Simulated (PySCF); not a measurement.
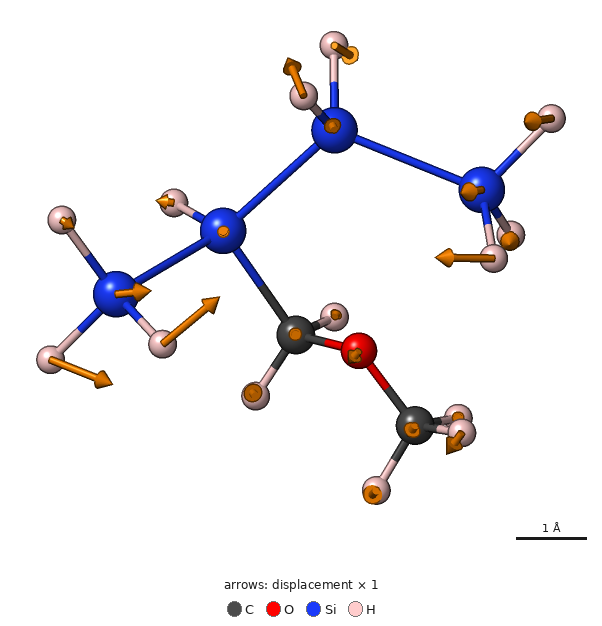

This is a relaxation of C2H14OSi4. The starting structure is drawn; orange arrows show the displacements, at their true length. The two geometries are superimposed by the best rigid fit.

The picture is a ball-and-stick view, seen at a tilt.

The start comes from GFN2-xTB. Its atoms were then displaced at random by about 0.01 Å.

Computed with PBE0-D3(BJ)/def2-SVP geometry optimisation, gas phase in PySCF. 

Q: Describe the change and its energy.

A: After 17 geometry steps the energy has fallen by 0.361 eV. An H atom moves most after the best rigid fit: 1.16 Å. By element the largest moves are H 1.16 Å, Si 0.59 Å, C 0.34 Å, O 0.31 Å. Among the contacts that change: C–Si 1.959 → 1.909 Å, Si–Si 2.304 → 2.347 Å, H–Si 1.463 → 1.497 Å, C–H 1.079 → 1.109 Å. Among the angles between lasting bonds that change: Si–Si–Si 120.3° → 108.2°, C–Si–H 100.4° → 110.3°, Si–Si–Si 115.4° → 107.7°. Among other motions, groups turn about Si–Si by about 30°, Si–Si by about 25°. Cost: 9.5 min on 1 thread of Arm Neoverse N1, on a shared host.
